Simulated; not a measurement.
# Electrostatic potential of three layers of 1T-IrS₂

Three layers of 1T-IrS₂ between vacuum on both sides (PBEsol-D3(BJ), 12 × 12 k-points in the plane). The curve is the electrostatic potential energy of an electron, averaged over planes parallel to the surface; zero is the Fermi level.

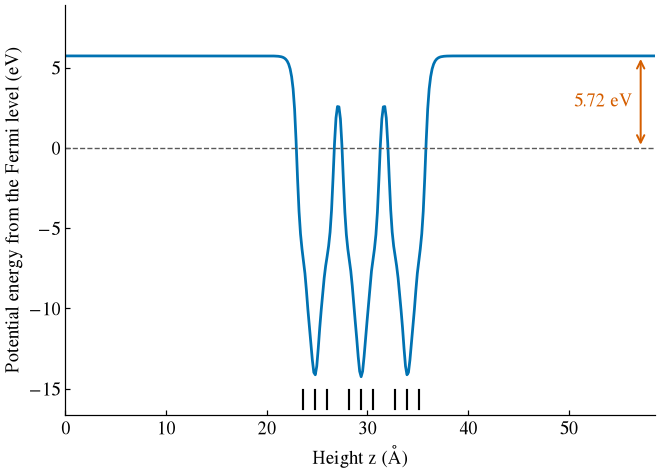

Away from the layers the potential is flat, and its height above the Fermi level is the work function: 5.72 eV on both faces. The ticks at the foot mark the nine atomic layers, 11.6 Å from the first to the last. Near the atoms the curve depends on how their cores are smoothed; only its flat parts count here. The sheet is a model: the run doesn't tell whether it can be made.

Unless a measurement is named, the values are calculated.

Cost of the run (cell relaxation, PBEsol-D3(BJ), spin-polarised, IrS2, 9 atoms, k-mesh 12×12×1, cutoff 420 eV): 4.2 min of wall time on 4 threads of Arm Neoverse V1, shared host.
